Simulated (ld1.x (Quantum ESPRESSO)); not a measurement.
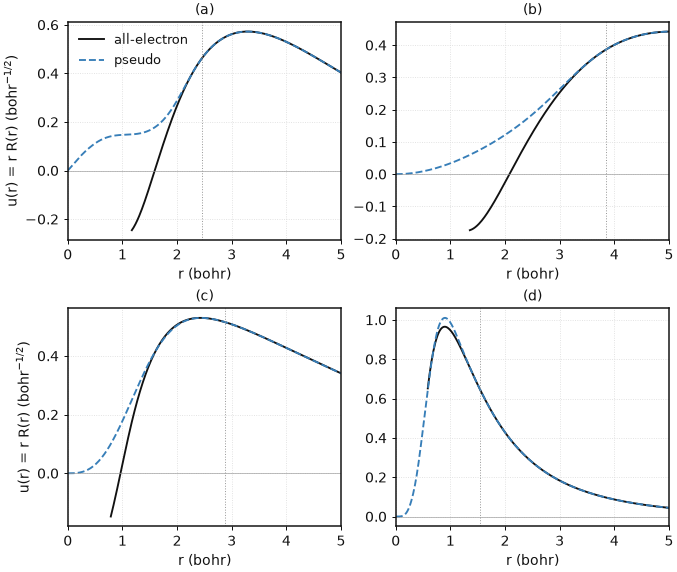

All-electron valence functions (solid) with their pseudo partners (dashed). Dotted lines mark the matching radii. The all-electron curves start outside the innermost oscillations, which aren't drawn.

ld1.x (Quantum ESPRESSO) 7.5, LDA (PZ), scalar-relativistic. The levels are (a) -4.14 eV, (b) -0.95 eV, (c) -1.08 eV, (d) -3.73 eV.

### Identify the atom and the shell in each panel.

Berkelium (Bk), core [Rn], valence 5f9 6d0 7s2 7p0 (neutral): (a) 7s, (b) 7p, (c) 6d, (d) 5f.

### Are the pseudo-waves norm-conserving?

Yes. The TM scheme keeps the all-electron norm inside the radius.

The potential isn't sound: its ghost test gives ghost states below the valence levels: s at -287.7 eV, p at -279.7 eV, s at -77.8 eV, p at -21.7 eV, d at -13.6 eV.

Timing: the calculation behind this took 3.3 s on one thread (processor not recorded).
